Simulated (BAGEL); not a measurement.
**CH5BrSi (SMILES C[SiH2]Br) at HF/3-21G (density fitting with qzvpp-jkfit)**

What is the energy change on altering one bond length of CH5BrSi at HF/3-21G (density fitting with qzvpp-jkfit)? 

Program for the calculation: BAGEL 1.2.2.

6 further runs of the same task are left out: 3 that didn't finish, 3 set aside as unsound or not needed.

## Step 1: Starting point

The species is CH5BrSi (8 atoms), meant as a singlet with charge 0. SMILES: `C[SiH2]Br`. The coordinates come from a PBE0-D4/def2-TZVP relaxation.

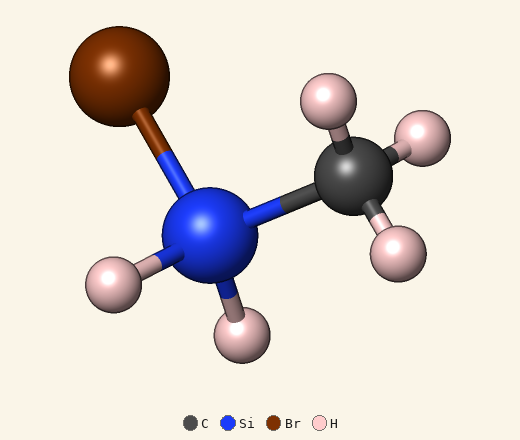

Viewed from a chosen angle; carbon dark grey, silicon blue, bromine brown, hydrogen pink.

## Step 2: The energy at HF/3-21G (density fitting with qzvpp-jkfit)

calc.json

```json
{ "bagel": [

{
  "title": "molecule",
  "basis": "3-21g",
  "df_basis": "qzvpp-jkfit",
  "angstrom": true,
  "geometry": [
    { "atom": "C", "xyz": [      -0.636100,       0.768700,      -0.155100 ] },
    { "atom": "Si", "xyz": [       0.491300,      -0.703900,      -0.042700 ] },
    { "atom": "Br", "xyz": [       1.611200,      -0.645500,       1.883500 ] },
    { "atom": "H", "xyz": [      -1.187100,       0.744000,      -1.099600 ] },
    { "atom": "H", "xyz": [      -0.063700,       1.697300,      -0.112300 ] },
    { "atom": "H", "xyz": [      -1.355900,       0.767500,       0.665700 ] },
    { "atom": "H", "xyz": [       1.499400,      -0.707000,      -1.130400 ] },
    { "atom": "H", "xyz": [      -0.266900,      -1.978200,      -0.065000 ] }
  ]
},

{
  "title": "hf"
},

{
  "title": "print",
  "file": "orbitals.molden",
  "orbitals": true
}

]}
```

The run is started by

```sh
$ BAGEL_NUM_THREADS=1 BAGEL calc.json > calc.out
```

What it wrote:

```text
* using 1 threads per process

  ===============================================================
  ===============================================================

  *** Geometry ***

  { "atom" : "C", "xyz" : [     -1.202055,      1.452632,     -0.293097 ] },
  { "atom" : "Si", "xyz" : [      0.928422,     -1.330178,     -0.080691 ] },
  { "atom" : "Br", "xyz" : [      3.044727,     -1.219818,      3.559299 ] },
  { "atom" : "H", "xyz" : [     -2.243294,      1.405956,     -2.077943 ] },
  { "atom" : "H", "xyz" : [     -0.120376,      3.207432,     -0.212216 ] },
  { "atom" : "H", "xyz" : [     -2.562280,      1.450365,      1.257991 ] },
  { "atom" : "H", "xyz" : [      2.833455,     -1.336036,     -2.136146 ] },
  { "atom" : "H", "xyz" : [     -0.504368,     -3.738256,     -0.122832 ] },

  Number of auxiliary basis functions:      559

  Since a DF basis is specified, we compute 2- and 3-index integrals:
    o Being stored without compression. Storage requirement is 0.013 GB

  Number of basis functions:       54
  Number of electrons      :       60

    * METHOD: MOLECULE                             0.24

  *** RHF ***

  === Nuclear Repulsion ===
   232.7167561413

      * DIIS with orbital gradients will be used.

  === RHF iteration (3-21g) ===
      0      -2887.98581785          0.01245463           0.06
      1      -2888.03449331          0.00373325           0.05
      2      -2888.03900451          0.00093764           0.06
      3      -2888.03928576          0.00011901           0.05
      4      -2888.03929407          0.00002543           0.05
      5      -2888.03929490          0.00000544           0.06
      6      -2888.03929493          0.00000127           0.05
      7      -2888.03929493          0.00000014           0.05
      8      -2888.03929493          0.00000003           0.05
      9      -2888.03929493          0.00000001           0.08
    * SCF iteration converged.

    * Permanent dipole moment:
           (    0.665506,    -0.232121,     0.826082) a.u.

    * METHOD: HF                                   0.74

    * METHOD: PRINT                                0.00

  ===============================================================
```

Run time: 1.2 s. Hardware: 1 thread of Intel Xeon 6975P-C (Granite Rapids), shared host; peak memory 0.11 GiB.

## Step 3: The distorted shape

job.json

```json
{ "bagel": [

{
  "title": "molecule",
  "basis": "3-21g",
  "df_basis": "qzvpp-jkfit",
  "angstrom": true,
  "geometry": [
    { "atom": "C", "xyz": [      -0.938507,       0.769630,       0.171185 ] },
    { "atom": "Si", "xyz": [       0.188893,      -0.702970,       0.283585 ] },
    { "atom": "Br", "xyz": [       1.308793,      -0.644570,       2.209785 ] },
    { "atom": "H", "xyz": [      -1.489507,       0.744930,      -0.773315 ] },
    { "atom": "H", "xyz": [      -0.366107,       1.698230,       0.213985 ] },
    { "atom": "H", "xyz": [      -1.658307,       0.768430,       0.991985 ] },
    { "atom": "H", "xyz": [       1.499400,      -0.707000,      -1.130400 ] },
    { "atom": "H", "xyz": [      -0.569307,      -1.977270,       0.261285 ] }
  ]
},

{ "title": "hf" },

{ "title": "print", "file": "orbitals.molden", "orbitals": true }

]}
```

The run is started by

```sh
$ BAGEL_NUM_THREADS=1 BAGEL job.json > job.out
```

What it wrote:

```text
* using 1 threads per process

  ===============================================================
  ===============================================================

  *** Geometry ***

  { "atom" : "C", "xyz" : [     -1.773521,      1.454390,      0.323493 ] },
  { "atom" : "Si", "xyz" : [      0.356956,     -1.328421,      0.535898 ] },
  { "atom" : "Br", "xyz" : [      2.473260,     -1.218061,      4.175888 ] },
  { "atom" : "H", "xyz" : [     -2.814760,      1.407714,     -1.461354 ] },
  { "atom" : "H", "xyz" : [     -0.691842,      3.209190,      0.404373 ] },
  { "atom" : "H", "xyz" : [     -3.133746,      1.452122,      1.874580 ] },
  { "atom" : "H", "xyz" : [      2.833455,     -1.336036,     -2.136146 ] },
  { "atom" : "H", "xyz" : [     -1.075834,     -3.736499,      0.493757 ] },

  Number of auxiliary basis functions:      559

  Since a DF basis is specified, we compute 2- and 3-index integrals:
    o Being stored without compression. Storage requirement is 0.013 GB

  Number of basis functions:       54
  Number of electrons      :       60

    * METHOD: MOLECULE                             0.20

  *** RHF ***

  === Nuclear Repulsion ===
   230.7543605149

      * DIIS with orbital gradients will be used.

  === RHF iteration (3-21g) ===
      0      -2887.94630671          0.01231111           0.06
      1      -2887.99585848          0.00372013           0.05
      2      -2888.00056208          0.00093046           0.05
      3      -2888.00088346          0.00014241           0.05
      4      -2888.00089466          0.00003619           0.05
      5      -2888.00089630          0.00000733           0.05
      6      -2888.00089636          0.00000161           0.05
      7      -2888.00089636          0.00000020           0.05
      8      -2888.00089636          0.00000005           0.05
      9      -2888.00089636          0.00000002           0.05
     10      -2888.00089636          0.00000001           0.05
    * SCF iteration converged.

    * Permanent dipole moment:
           (    0.852443,    -0.253161,     0.574884) a.u.

    * METHOD: HF                                   0.73

    * METHOD: PRINT                                0.00

  ===============================================================
```

It took 1.1 s on 1 thread of Intel Xeon 6975P-C (Granite Rapids), shared host; peak memory 0.11 GiB.

## Step 4: Results

Level: HF/3-21G (density fitting with qzvpp-jkfit).

| quantity | value |
| --- | --- |
| first shape: total energy | -2888.03929 Eh |
| first shape: dipole moment | 2.76 D |
| first shape: HOMO energy | -10.89 eV |
| first shape: LUMO energy | 3.69 eV |
| first shape: HOMO–LUMO gap | 14.58 eV |
| distorted shape: total energy | -2888.00090 Eh |
| distorted shape: dipole moment | 2.69 D |
| distorted shape: HOMO energy | -10.63 eV |
| distorted shape: LUMO energy | 3.50 eV |
| distorted shape: HOMO–LUMO gap | 14.13 eV |
| energy change with the Si2–H7 bond stretched from 1.483 to 1.928 Å | 1.045 eV |

With the Si2–H7 bond stretched from 1.483 to 1.928 Å the energy rises by 1.04 eV (101 kJ/mol). The first shape isn't relaxed at this level, so the change isn't measured from a minimum.
